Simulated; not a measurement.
## HfC: single-point calculation

- system: HfC (2 atoms in the cell)
- method: DFT PBE, scalar-relativistic, plane waves, PAW, no spin polarisation

The structure was built on a prototype by a generator; it need not be a known phase. Figures and captions count atoms from 1; the log counts them from 0 in places.

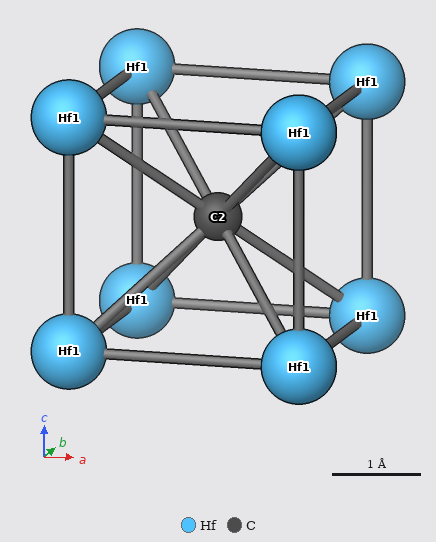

Fig. 1: The input geometry (ball-and-stick view of the cell of the calculation, seen slightly off an axis; atoms are numbered from 1 in the order of the input). An atom can appear more than once, as a periodic image.

Input:
```yaml
crystal:
  lattice:
    - [2.7500463492, 0.0, 0.0]
    - [0.0, 2.7500463492, 0.0]
    - [0.0, 0.0, 2.7500463492]
  atoms:
    - { symbol: Hf, position: [0.0, 0.0, 0.0] }
    - { symbol: C, position: [0.5, 0.5, 0.5] }
basis:
  ecutwfc: 420
  ecutrho_ratio: 4
kpoints:
  mp_grid: { grid: [12, 12, 12] }
hamiltonian:
  xc: pbe
scf:
  occupations: { method: gaussian, width: 0.05 }
output:
  forces: true
  stress: true
  eigenvalues: true
```

Machine: 2 threads of Intel Xeon (Granite Rapids), 32 GiB of memory available, shared host.

Run as:
```bash
dft run input.yaml --threads 2 --pin off --max-ram 2662MiB --backend cpu --events-out ev --progress --plain --runs-dir out
```

The program's output:
```
Engine: dft, x86_64-unknown-linux-gnu
Pseudopotentials: kind: paw
Pseudopotential: Hf, paw, valence charge 26, recommended cutoff 420 eV (normal), Hf.paw
Pseudopotential: C, paw, valence charge 4, recommended cutoff 420 eV (normal), C.paw
Functional definition: PBE
  parameter kappa = 0.804
  parameter beta = 0.06672455060314922
  exchange = pbe_x(kappa = kappa, mu = beta*pi^2/3)
  correlation = pbe_c(beta = beta)
Crystal: 2 atoms, lattice volume = 20.798 Å³
Basis set: ecut = 420 eV, 437 PW (Γ), exchange–correlation on 40×40×40 points (8 copies of the dense FFT grid, shifted against one another)
Bands: 19, of which v1, the nominal top of the filled ones, is band 15 counted from 1 (14 counted from 0)
Symmetry: 48 space group operations
Space group: Pm-3m (ITA 221), of the structure as read, at distance tolerance 2.8e-5 Å
k-points: 84 of 1728
Non-local potential: Hf, projectors of the file, l = 0: 3, l = 1: 2, l = 2: 2, l = 3: 3
Non-local potential: C, projectors of the file, l = 0: 2, l = 1: 2, l = 2: 1
PAW form: soft (Blöchl's): semilocal exchange-correlation on the pseudo side does not see the compensation charge
PAW one-centre angular grid: Hf, 590 points (default); XC on 64 Gauss nodes
PAW one-centre angular grid: C, 110 points (default); XC on 64 Gauss nodes
Initial density: superposition of atomic densities (neutral atoms: chi_scale 0, normalization atom), corrected by the library's trained network
Initial wavefunctions: pseudopotential atomic-orbital guess
Functional: x = pbe(κ = 0.804, μ = 0.2195149727645171), c = pbe(β = 0.06672455060314922)
SCF iter   1: F=—  HF=-15970.975875 eV  |F-HF|=—  |Δ(HF+E_count)|=         —  Δρ=6.83e-3  dr2=1.08e-2  ethr=1.77e-3  ⟨swp⟩=5.4  Hψ=6975  notcnv=0
preconditioner: auto → none  [metal: Δε(μ)=0.020 eV  Ē_g=18.414 eV  σ=0.050 eV  W_gap=0.22  n_scr=6 (ndim 8)  ℏωp=43.1 eV  f_vac=0.000  D(μ)=2.57/eV (n_scr^D=32)  sad-step TF]
SCF iter   2: F=—  HF=-15970.977130 eV  |F-HF|=—  |Δ(HF+E_count)|=   1.25e-3  Δρ=4.90e-3  dr2=6.62e-3  ethr=3.60e-5  ⟨swp⟩=1.6  Hψ=2391  notcnv=0
SCF iter   3: F=—  HF=-15970.976720 eV  |F-HF|=—  |Δ(HF+E_count)|=   4.10e-4  Δρ=9.37e-4  dr2=1.03e-4  ethr=2.21e-5  ⟨swp⟩=2.3  Hψ=2065  notcnv=0  defer=1
SCF iter   4: F=—  HF=-15970.976629 eV  |F-HF|=—  |Δ(HF+E_count)|=   9.09e-5  Δρ=6.59e-4  dr2=3.44e-5  ethr=3.44e-7  ⟨swp⟩=2.6  Hψ=3082  notcnv=0  defer=1
SCF iter   5: F=—  HF=-15970.976619 eV  |F-HF|=—  |Δ(HF+E_count)|=   1.01e-5  Δρ=1.99e-4  dr2=3.63e-6  ethr=1.15e-7  ⟨swp⟩=2.0  Hψ=2713  notcnv=0  defer=1
SCF iter   6: F=—  HF=-15970.976618 eV  |F-HF|=—  |Δ(HF+E_count)|=   5.38e-7  Δρ=4.87e-5  dr2=2.61e-7  ethr=1.21e-8  ⟨swp⟩=2.7  Hψ=3123  notcnv=0  defer=1
SCF iter   7: F=-15970.976618 eV  HF=-15970.976618 eV  |F-HF|=4.17e-9  |Δ(HF+E_count)|=   5.94e-8  Δρ=6.00e-6  dr2=3.92e-9  ethr=3.33e-10  ⟨swp⟩=5.3  Hψ=6645  notcnv=0
the search or the solves at the SCF's close seem to have found levels that the self-consistency loop had missed (the run counts 1). By its estimate they hold under 1e-12 electrons; where the run keeps them, the occupations were computed again with them
SCF 1 converged in 7 iterations: F = -15970.976618 eV  dr2 = 3.92e-9
  greatest PAW one-centre occupation: 0.998 electrons in one spin orbital (limit 2), on the Hf atom at site 0 (counted from 0), in its partial waves of l = 0
SCF converged after 7 iterations
Free energy (F): -15970.976618 eV
Harris-Foulkes:  -15970.976618 eV  (|F-HF|=4.17e-9)
Internal energy: -15970.973822 eV  (E = F + TS)
E sigma→0 (E₀):  -15970.975220 eV
Entropy (-TS):   -0.002796 eV (-1.398 meV/atom)
Fermi energy:    25.049414 eV
--- Per-component energies (eV) ---
  E_band       = 256.378295
  E_kinetic    = 524.605731
  E_local      = -4510.644328  (includes V_loc(G=0)·N_el)
  E_nonlocal   = -1215.550665
  E_hartree    = 2189.454821
  E_xc         = -352.854103
  E_vxc        = -332.210207  (∫ρ·V_xc dr)
  E_paw        = -7028.932856  (= ΣΔE_a)
  E_vpaw       = 1411.269786  (= ΣTr[D̂ρ^β])
  E_aug_tail   = 0.000005  (compensation charges beyond the density's cutoff)
  E_ewald      = -5577.052427
  E_smearing   = -0.002796  (= −TS)
  E_closure    = 0.000000  (closes the sum)
  Σ components = -15970.976618   (vs F -15970.976618, Δ=0.00e0)
--- Forces (eV/Å), atoms counted from 1 ---
  atom   1  Hf    -0.00000000     0.00000000    -0.00000000
  atom   2  C      0.00000000     0.00000000     0.00000000
  max |Σ_I F_I| component: 8.55e-31 eV/Å
--- Stress (GPa, compression-positive) ---
       45.263409      -0.000000       0.000000
       -0.000000      45.263409       0.000000
        0.000000       0.000000      45.263409
  P = ⅓ Tr σ = 45.2634 GPa (452.634 kbar)
--- Band table (eV; the first three rows and the last of 84) ---
  k-point 0: bands = ["-36.2528", "-4.3577", "-4.3577", "-4.3577", "11.4182", "13.9782", "13.9782", "13.9782", "14.0122", "14.0122", "14.0122", "14.0661", "22.6311", "22.6311", "26.4640", "26.4640", "26.4640", "32.3020", "32.3020"]
  k-point 1: bands = ["-36.2445", "-4.4860", "-4.3460", "-4.3460", "11.6074", "13.9741", "13.9814", "13.9814", "14.0002", "14.0160", "14.0160", "14.0643", "22.6022", "22.7111", "26.2288", "26.2288", "26.4094", "32.3479", "32.4788"]
  k-point 2: bands = ["-36.2216", "-4.8242", "-4.3141", "-4.3141", "12.1354", "13.9629", "13.9740", "13.9884", "13.9884", "14.0288", "14.0288", "14.0595", "22.1741", "22.9387", "25.6413", "25.6413", "26.7873", "32.4758", "32.9352"]
  k-point 83: bands = ["-35.8886", "-5.4696", "-5.4696", "-5.4696", "13.7158", "13.9796", "13.9796", "13.9796", "14.0738", "14.0738", "14.0738", "18.1716", "18.5192", "18.5192", "18.5192", "35.8253", "35.8253", "35.8253", "35.9991"]
```

Results in brief:

| quantity | value |
| --- | --- |
| outcome | converged |
| space group (tolerance 0.01 Å) | Pm-3m (221) |
| electrons treated | 30 |
| free energy | −15970.9766 eV |
| Fermi energy | 25.049 eV |
| gap on the k-point mesh | none (metallic) |
| pressure | 45.26 GPa |
| largest force (length of the vector) | under 0.001 eV/Å |
| wall time | 0.79 s (CPU time 1.4 s) |
| peak memory | 0.37 GiB |

Spin–orbit coupling is left out, which matters for Hf. The cell is under a pressure of 45 GPa at this level, so it is not at its equilibrium volume.
